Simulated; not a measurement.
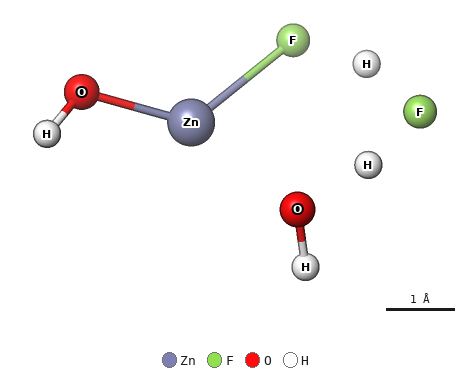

Figure 1. The starting structure (ball-and-stick view, seen at a tilt). Sticks mark near contacts.

**Geometry relaxation of ZnH4O2F2**

System: ZnH4O2F2.
Method: RKS BHLYP-D4/def2-SVP.

The input holds or restrains some coordinates. It belongs to a series of runs on one base structure; here: pulled along the bonds that form and break, towards end A.

## What the program printed
```
The last accepted step is kept in [file] (removed where the run ends without a failure and the disk answers)
Engine: dft, aarch64-unknown-linux-gnu
Functional definition: BHLYP
  parameter a = 0.5
  exchange = (1 - a)*b88_x + a*exact_x
  correlation = lyp_c
1112 factors; integrals over basis functions are off by at most 3.4e-4 eV
mean field evaluation 1: about -57985.6533 eV, gradient 7.1e1 eV
mean field evaluation 2: about -57980.6897 eV, gradient 8.9e1 eV
mean field evaluation 4: about -57994.1032 eV, gradient 2.6e0 eV
mean field evaluation 8: about -57994.2649 eV, gradient 4.3e-1 eV
mean field evaluation 16: about -57994.2652 eV, gradient 7.1e-5 eV
mean field -57994.26518357 eV, -2131.2499355714 hartree, gradient 7.1e-5 eV, S^2 0.000000; 0 other end points of the search recorded, 0 dependent functions left out
the calculation of the forces begins
reference -57994.26534497 eV, -2131.2499415027 hartree; 34, 34 occupied and 73, 73 virtual orbitals, 1112 factors
relax step   1: F+E_penalty+E_count = -57994.40359793 eV  Δ(F+E_penalty+E_count) = +0.000e0 eV  max|allowed force component| = 4.230e0 eV/Å  E_restraint = 47.89533066 eV  max|allowed force component, restraints' pulls added| = 3.588e1 eV/Å  Δτ_max = 0.0000 Å  (28 SCF iters, accepted)
  distance Zn 0 - O 4 = 2.1945 Å
  distance H 3 - F 6 = 1.2031 Å
  distance H 5 - F 1 = 1.1984 Å
  distance Zn 0 - F 1 = 2.1250 Å
  distance H 3 - O 4 = 1.2711 Å
  distance H 5 - F 6 = 1.1976 Å
these checks for a lower state are left out or cut short: starts, cluster_reference, orbital_swaps, neighbouring_geometries, increment
1112 factors; integrals over basis functions are off by at most 3.5e-4 eV
mean field -57994.42977231 eV, -2131.2559840960 hartree, gradient 2.3e-5 eV, S^2 0.000000; 0 other end points of the search recorded, 0 dependent functions left out
the calculation of the forces begins
reference -57994.42993598 eV, -2131.2559901107 hartree; 34, 34 occupied and 73, 73 virtual orbitals, 1112 factors
relax step   2: F+E_penalty+E_count = -57994.56337038 eV  Δ(F+E_penalty+E_count) = -1.598e-1 eV  max|allowed force component| = 3.820e0 eV/Å  E_restraint = 19.95333757 eV  max|allowed force component, restraints' pulls added| = 2.534e1 eV/Å  Δτ_max = 0.1990 Å  (38 SCF iters, accepted)
  distance Zn 0 - O 4 = 2.5674 Å
  distance H 3 - F 6 = 1.5140 Å
  distance H 5 - F 1 = 1.5055 Å
  distance Zn 0 - F 1 = 1.9362 Å
  distance H 3 - O 4 = 1.0776 Å
  distance H 5 - F 6 = 1.0333 Å
these checks for a lower state are left out or cut short: starts, cluster_reference, orbital_swaps, neighbouring_geometries, increment
1112 factors; integrals over basis functions are off by at most 3.3e-4 eV
mean field evaluation 32: about -57993.9272 eV, gradient 9.5e-6 eV
mean field -57993.92719210 eV, -2131.2375146138 hartree, gradient 2.3e-5 eV, S^2 0.000000; 0 other end points of the search recorded, 0 dependent functions left out
the calculation of the forces begins
reference -57993.92735971 eV, -2131.2375207737 hartree; 34, 34 occupied and 73, 73 virtual orbitals, 1112 factors
relax step   3: F+E_penalty+E_count = -57994.05528891 eV  Δ(F+E_penalty+E_count) = +5.081e-1 eV  max|allowed force component| = 8.394e0 eV/Å  E_restraint = 4.44115121 eV  max|allowed force component, restraints' pulls added| = 1.290e1 eV/Å  Δτ_max = 0.1947 Å  (39 SCF iters, accepted)
  distance Zn 0 - O 4 = 2.8685 Å
  distance H 3 - F 6 = 1.8706 Å
  distance H 5 - F 1 = 1.8712 Å
  distance Zn 0 - F 1 = 1.7724 Å
  distance H 3 - O 4 = 0.9023 Å
  distance H 5 - F 6 = 0.8243 Å
these checks for a lower state are left out or cut short: starts, cluster_reference, orbital_swaps, neighbouring_geometries, increment
1112 factors; integrals over basis functions are off by at most 3.8e-4 eV
mean field -57994.14114982 eV, -2131.2453774150 hartree, gradient 1.9e-5 eV, S^2 0.000000; 0 other end points of the search recorded, 0 dependent functions left out
the calculation of the forces begins
reference -57994.14131954 eV, -2131.2453836522 hartree; 34, 34 occupied and 73, 73 virtual orbitals, 1112 factors
relax step   4: F+E_penalty+E_count = -57994.26068594 eV  Δ(F+E_penalty+E_count) = -2.054e-1 eV  max|allowed force component| = 1.931e0 eV/Å  E_restraint = 0.49690443 eV  max|allowed force component, restraints' pulls added| = 4.565e0 eV/Å  Δτ_max = 0.1984 Å  (32 SCF iters, accepted)
  distance Zn 0 - O 4 = 3.0942 Å
  distance H 3 - F 6 = 2.0968 Å
  distance H 5 - F 1 = 2.0701 Å
  distance Zn 0 - F 1 = 1.7445 Å
  distance H 3 - O 4 = 0.9216 Å
  distance H 5 - F 6 = 0.9285 Å
these checks for a lower state are left out or cut short: starts, cluster_reference, orbital_swaps, neighbouring_geometries, increment
1113 factors; integrals over basis functions are off by at most 5.0e-4 eV
mean field -57994.31771370 eV, -2131.2518660179 hartree, gradient 2.8e-5 eV, S^2 0.000000; 0 other end points of the search recorded, 0 dependent functions left out
the calculation of the forces begins
reference -57994.31788855 eV, -2131.2518724436 hartree; 34, 34 occupied and 73, 73 virtual orbitals, 1113 factors
relax step   5: F+E_penalty+E_count = -57994.43209737 eV  Δ(F+E_penalty+E_count) = -1.714e-1 eV  max|allowed force component| = 1.736e0 eV/Å  E_restraint = 0.04428117 eV  max|allowed force component, restraints' pulls added| = 1.545e0 eV/Å  Δτ_max = 0.1959 Å  (31 SCF iters, accepted)
  distance Zn 0 - O 4 = 3.1620 Å
  distance H 3 - F 6 = 2.1712 Å
  distance H 5 - F 1 = 2.1615 Å
  distance Zn 0 - F 1 = 1.7679 Å
  distance H 3 - O 4 = 0.9709 Å
  distance H 5 - F 6 = 0.9214 Å
these checks for a lower state are left out or cut short: starts, cluster_reference, orbital_swaps, neighbouring_geometries, increment
1113 factors; integrals over basis functions are off by at most 4.7e-4 eV
mean field -57994.44326846 eV, -2131.2564800705 hartree, gradient 2.3e-5 eV, S^2 0.000000; 0 other end points of the search recorded, 0 dependent functions left out
the calculation of the forces begins
reference -57994.44344250 eV, -2131.2564864661 hartree; 34, 34 occupied and 73, 73 virtual orbitals, 1113 factors
relax step   6: F+E_penalty+E_count = -57994.55805550 eV  Δ(F+E_penalty+E_count) = -1.260e-1 eV  max|allowed force component| = 1.076e0 eV/Å  E_restraint = 0.02255245 eV  max|allowed force component, restraints' pulls added| = 4.591e-1 eV/Å  Δτ_max = 0.2000 Å  (33 SCF iters, accepted)
  distance Zn 0 - O 4 = 3.1673 Å
  distance H 3 - F 6 = 2.1755 Å
  distance H 5 - F 1 = 2.1664 Å
  distance Zn 0 - F 1 = 1.7726 Å
  distance H 3 - O 4 = 0.9658 Å
  distance H 5 - F 6 = 0.9086 Å
these checks for a lower state are left out or cut short: starts, cluster_reference, orbital_swaps, neighbouring_geometries, increment
1113 factors; integrals over basis functions are off by at most 4.2e-4 eV
mean field -57994.48019248 eV, -2131.2578370031 hartree, gradient 2.2e-5 eV, S^2 0.000000; 0 other end points of the search recorded, 0 dependent functions left out
the calculation of the forces begins
reference -57994.48036642 eV, -2131.2578433951 hartree; 34, 34 occupied and 73, 73 virtual orbitals, 1113 factors
relax step   7: F+E_penalty+E_count = -57994.59625825 eV  Δ(F+E_penalty+E_count) = -3.820e-2 eV  max|allowed force component| = 1.150e0 eV/Å  E_restraint = 0.02412923 eV  max|allowed force component, restraints' pulls added| = 2.158e-1 eV/Å  Δτ_max = 0.2000 Å  (33 SCF iters, accepted)
  distance Zn 0 - O 4 = 3.1639 Å
  distance H 3 - F 6 = 2.1735 Å
  distance H 5 - F 1 = 2.1648 Å
  distance Zn 0 - F 1 = 1.7735 Å
  distance H 3 - O 4 = 0.9616 Å
  distance H 5 - F 6 = 0.9072 Å
these checks for a lower state are left out or cut short: starts, cluster_reference, orbital_swaps, neighbouring_geometries, increment
1113 factors; integrals over basis functions are off by at most 4.5e-4 eV
mean field evaluation 64: about -57994.4814 eV, gradient 6.3e-1 eV
mean field -57994.48249601 eV, -2131.2579216561 hartree, gradient 2.2e-5 eV, S^2 0.000000; 0 other end points of the search recorded, 0 dependent functions left out
the calculation of the forces begins
reference -57994.48266961 eV, -2131.2579280359 hartree; 34, 34 occupied and 73, 73 virtual orbitals, 1113 factors
relax step   8: F+E_penalty+E_count = -57994.59874157 eV  Δ(F+E_penalty+E_count) = -2.483e-3 eV  max|allowed force component| = 1.165e0 eV/Å  E_restraint = 0.02371720 eV  max|allowed force component, restraints' pulls added| = 9.558e-2 eV/Å  Δτ_max = 0.0734 Å  (34 SCF iters, accepted)
```

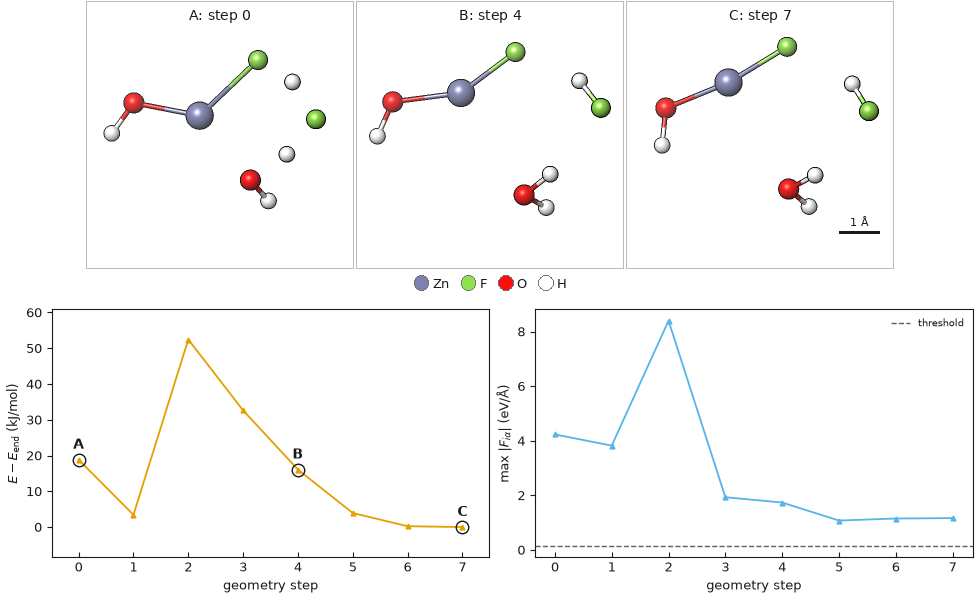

Figure 2. Frames of the restrained relaxation (ball-and-stick view, seen at a tilt) above the curves, on which the letters mark them (the first geometry is step 0 here and step 1 in the log).

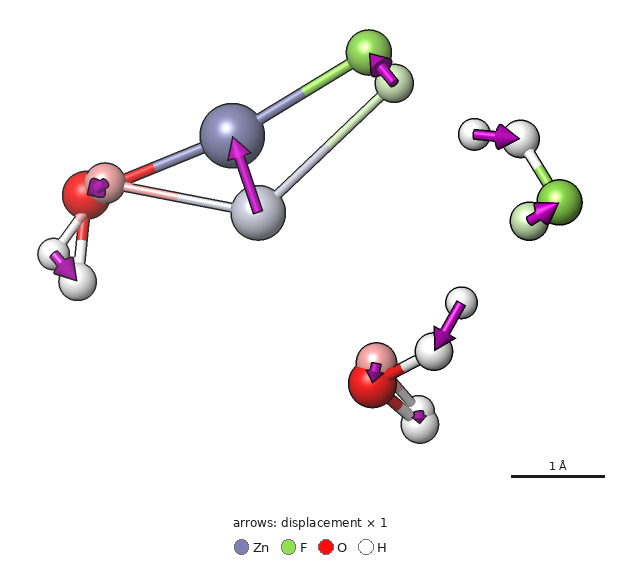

Figure 3. Start (faint) and end (solid) with the displacements as pink arrows, at true length (ball-and-stick view, seen at a tilt). The two geometries are laid on each other by the best rigid fit. The atom that moves furthest after the best rigid fit is Zn1 (0.88 Å). Largest moves by element: Zn 0.88 Å, H 0.60 Å, F 0.50 Å, O 0.30 Å. Among the contacts that change: Zn1–F2 2.125 → 1.774 Å, H4–O5 1.271 → 0.962 Å, H6–F7 1.198 → 0.907 Å, Zn1–O3 1.711 → 1.765 Å. New bonds form: H4–O5 (1.27 → 0.96 Å), H6–F7 (1.20 → 0.91 Å). Among the angles that change: F2–Zn1–O3 126.8° → 170.8°, Zn1–O3–H8 116.0° → 113.5°. Over 7 geometry steps the energy falls by 18.8 kJ/mol. Largest force component: 4.2 eV/Å at the start, 1.2 eV/Å at the end. (Atoms are counted from 1 in the order of the input.)

```
  distance Zn 0 - O 4 = 3.1645 Å
  distance H 3 - F 6 = 2.1730 Å
  distance H 5 - F 1 = 2.1643 Å
  distance Zn 0 - F 1 = 1.7741 Å
  distance H 3 - O 4 = 0.9620 Å
  distance H 5 - F 6 = 0.9070 Å
1113 factors; integrals over basis functions are off by at most 4.5e-4 eV
mean field -57994.48249601 eV, -2131.2579216561 hartree, gradient 2.2e-5 eV, S^2 0.000000; 1 other end points of the search recorded, 0 dependent functions left out
the calculation of the forces begins
reference -57994.48266961 eV, -2131.2579280359 hartree; 34, 34 occupied and 73, 73 virtual orbitals, 1113 factors
Total energy: -57994.59891517 eV, -2131.2621999815 hartree
Atom 0 at     0.480166    -1.600791     0.452784 Å, force    -0.016373     0.568983     0.082143 eV/Å
Atom 1 at     1.165411    -0.466214     1.632082 Å, force    -0.209702     0.187958    -0.395613 eV/Å
Atom 2 at    -0.073185    -2.929335    -0.569056 Å, force     0.026052     0.093794     0.071431 eV/Å
Atom 3 at    -0.344742     1.562311    -0.692256 Å, force    -0.013404    -0.087392     0.077163 eV/Å
Atom 4 at    -0.927080     0.849466    -0.971961 Å, force     0.353716    -0.185390     0.286429 eV/Å
Atom 5 at     1.116023     1.673396     1.310061 Å, force     0.194970    -1.165482     0.484944 eV/Å
Atom 6 at     0.921099     2.428524     0.846986 Å, force    -0.304736     0.607962    -0.561246 eV/Å
Atom 7 at    -0.548499    -2.640064    -1.344236 Å, force    -0.023291    -0.013276    -0.041756 eV/Å
Atom 8 at    -1.789194     1.122606    -0.664304 Å, force    -0.007232    -0.007158    -0.003494 eV/Å
Dipole moment:    -0.317542     0.112971    -0.035180 e Å
```

## Trajectory as extended XYZ (Å, eV, eV/Å), 8 frames, from step=1 to step=8
```
9
Properties=species:S:1:pos:R:3:forces:R:3 step=1 energy=-57994.40360
Zn   -0.0858   -1.0939    0.0195    0.3359   4.2305   0.6481
F     1.0986   -0.0179    1.4178   -0.7502   1.0509  -1.1122
O     0.1306   -2.7196   -0.4689   -0.1251  -1.8354  -0.6755
H    -0.0469    1.6474   -0.1778   -0.8320  -1.3684  -0.5273
O    -0.7826    0.8187   -0.8005    1.8090   0.0645   1.9467
H     1.0700    1.1561    1.1791   -0.7301  -0.8660  -0.5647
F     0.7017    2.1488    0.6194    0.0835  -1.1739   0.1589
H    -0.4057   -3.0114   -1.2063    0.1735  -0.0310   0.1815
H    -1.6799    1.0717   -0.5822    0.0354  -0.0712  -0.0555
9
Properties=species:S:1:pos:R:3:forces:R:3 step=2 energy=-57994.56337
Zn    0.0135   -1.2031    0.1476    1.0761   3.8199   1.4898
F     1.0710   -0.1847    1.4099   -1.1164   0.2131  -1.1812
O     0.1429   -2.7756   -0.4748   -0.2316  -1.9713  -0.9147
H    -0.1515    1.5891   -0.2826   -2.2516  -1.3498  -1.6524
O    -0.8190    0.9952   -0.8851    2.8915  -0.0523   1.8379
H     1.0621    1.2976    1.1467   -0.6447   1.3875  -0.8646
F     0.7990    2.2027    0.7234    0.6727  -2.3325   1.0557
H    -0.4105   -3.0103   -1.2112   -0.0130  -0.1904  -0.1142
H    -1.7076    1.0891   -0.5739   -0.3830   0.4758   0.3436
9
Properties=species:S:1:pos:R:3:forces:R:3 step=3 energy=-57994.05529
Zn    0.0941   -1.3015    0.2626    0.5960   2.0919   0.7941
F     1.0504   -0.3580    1.4188   -0.3376   0.8978  -0.0077
O     0.1420   -2.8140   -0.4921   -0.1008  -1.7760  -0.7428
H    -0.2822    1.5414   -0.4154    2.2329   2.2429   2.4242
O    -0.8548    1.1115   -0.9644   -2.0616  -3.0559  -2.2329
H     1.0770    1.4913    1.1342    1.9326  -8.3944   3.3265
F     0.9103    2.2442    0.8429   -1.8958   7.8871  -3.1795
H    -0.4177   -3.0125   -1.2216   -0.3570  -0.2685  -0.5438
H    -1.7192    1.0975   -0.5649   -0.0086   0.3751   0.1620
9
Properties=species:S:1:pos:R:3:forces:R:3 step=4 energy=-57994.26069
Zn    0.1417   -1.3951    0.3254    0.3902   0.9427   0.2642
F     1.0656   -0.4875    1.4941   -0.0812   1.2886   0.2739
O     0.1349   -2.8785   -0.5214   -0.0921  -1.1437  -0.4586
H    -0.3291    1.5567   -0.4989    1.5064   1.4473   1.4372
O    -0.9385    1.1522   -1.0596   -1.1528  -1.9305  -1.0715
H     1.1387    1.5584    1.1873    0.0833  -0.0485   0.1250
F     0.9765    2.4242    0.8937   -0.1514  -0.6399  -0.0616
H    -0.4366   -3.0305   -1.2528   -0.3949  -0.1838  -0.5553
H    -1.7532    1.1001   -0.5677   -0.1077   0.2680   0.0466
9
Properties=species:S:1:pos:R:3:forces:R:3 step=5 energy=-57994.43210
Zn    0.2383   -1.5077    0.3536    0.3932   0.4527   0.0847
F     1.0411   -0.4840    1.5508   -0.2537   0.6153  -0.2204
O     0.1285   -2.9999   -0.5519   -0.1339  -0.2312  -0.0765
H    -0.3679    1.6541   -0.5993   -0.0849  -0.2662  -0.2758
O    -0.9811    1.0504   -1.0490   -1.1294   0.4726   1.7363
H     1.2560    1.6475    1.2636   -0.0987  -0.4003   0.0943
F     0.9635    2.4506    0.9196   -0.1036  -0.1846  -0.1606
H    -0.4452   -3.0892   -1.3027   -0.1340   0.0462  -0.1460
H    -1.8332    1.2781   -0.5844    1.5449  -0.5047  -1.0360
9
Properties=species:S:1:pos:R:3:forces:R:3 step=6 energy=-57994.55806
Zn    0.3781   -1.5397    0.4063    0.0338   0.1585  -0.1787
F     1.0991   -0.4622    1.6151   -0.2209   0.3468  -0.3828
O     0.0203   -2.9802   -0.5635   -0.1544   0.2192  -0.0539
H    -0.3588    1.6120   -0.6487   -0.0655  -0.1799  -0.0638
O    -0.9656    0.9537   -1.0111    0.4031  -0.0443   0.5424
H     1.2116    1.6768    1.2909    0.1622  -1.0762   0.4217
F     0.9321    2.4439    0.8921   -0.3288   0.5150  -0.4892
H    -0.5127   -2.9090   -1.3571    0.1684   0.1170   0.2858
H    -1.8041    1.2045   -0.6239    0.0021  -0.0561  -0.0814
9
Properties=species:S:1:pos:R:3:forces:R:3 step=7 energy=-57994.59626
Zn    0.4692   -1.5925    0.4446   -0.0637   0.5956   0.0636
F     1.1255   -0.4589    1.6403   -0.1625   0.1918  -0.3989
O    -0.0437   -2.9362   -0.5725   -0.1070   0.0360  -0.1600
H    -0.3433    1.5641   -0.6960   -0.0153  -0.0728   0.0984
O    -0.9470    0.8636   -0.9597    0.3969  -0.2092   0.2382
H     1.1504    1.6803    1.3094    0.1675  -1.1503   0.4810
F     0.9255    2.4259    0.8440   -0.3020   0.6016  -0.5590
H    -0.5389   -2.7108   -1.3614    0.1324   0.0061   0.2158
H    -1.7977    1.1644   -0.6486   -0.0464   0.0012   0.0209
9
Properties=species:S:1:pos:R:3:forces:R:3 step=8 energy=-57994.59874
Zn    0.4802   -1.6008    0.4528   -0.0164   0.5690   0.0821
F     1.1654   -0.4662    1.6321   -0.2097   0.1880  -0.3956
O    -0.0732   -2.9293   -0.5691    0.0261   0.0938   0.0714
H    -0.3447    1.5623   -0.6923   -0.0134  -0.0874   0.0772
O    -0.9271    0.8495   -0.9720    0.3537  -0.1854   0.2864
H     1.1160    1.6734    1.3101    0.1950  -1.1655   0.4849
F     0.9211    2.4285    0.8470   -0.3047   0.6080  -0.5612
H    -0.5485   -2.6401   -1.3442   -0.0233  -0.0133  -0.0418
H    -1.7892    1.1226   -0.6643   -0.0072  -0.0072  -0.0035
```

This output came from the following input.

## The input
```yaml
crystal:
  periodic: [false, false, false]
  atoms:
    - { symbol: Zn, position_ang: [-0.0858, -1.0939, 0.0195] }
    - { symbol: F, position_ang: [1.0986, -0.0179, 1.4178] }
    - { symbol: O, position_ang: [0.1306, -2.7196, -0.4689] }
    - { symbol: H, position_ang: [-0.0469, 1.6474, -0.1778] }
    - { symbol: O, position_ang: [-0.7826, 0.8187, -0.8005] }
    - { symbol: H, position_ang: [1.07, 1.1561, 1.1791] }
    - { symbol: F, position_ang: [0.7017, 2.1488, 0.6194] }
    - { symbol: H, position_ang: [-0.4057, -3.0114, -1.2063] }
    - { symbol: H, position_ang: [-1.6799, 1.0717, -0.5822] }
basis:
  gaussian: { orbitals: def2-SVP }
hamiltonian:
  xc: { name: BHLYP }
  dispersion: d4
relax:
  f_tol: 0.15
  max_steps: 25
  restrain:
    - { distance: [0, 4], at: 3.18, k: 30.0 }
    - { distance: [3, 6], at: 2.18, k: 30.0 }
    - { distance: [5, 1], at: 2.18, k: 30.0 }
    - { distance: [0, 1], at: 1.79, k: 30.0 }
    - { distance: [3, 4], at: 0.97, k: 30.0 }
    - { distance: [5, 6], at: 0.88, k: 30.0 }
```

Launched with:
```bash
dft run input.yaml --threads 2 --pin off --max-ram 3072MiB --backend cpu --events-out ev --progress --plain --runs-dir out
```

## Summary

- outcome: converged under the restraints of the input
- total energy: −57994.5989 eV
- mean-field energy: −57994.4827 eV
- largest force (length of the vector) at the end, held atoms and coordinates included: 1.277 eV/Å
- hardware: 2 threads of Arm Neoverse V2, 24 GiB of memory available, shared host
- wall time: 22 s (CPU time 43 s)
- peak memory: 0.24 GiB
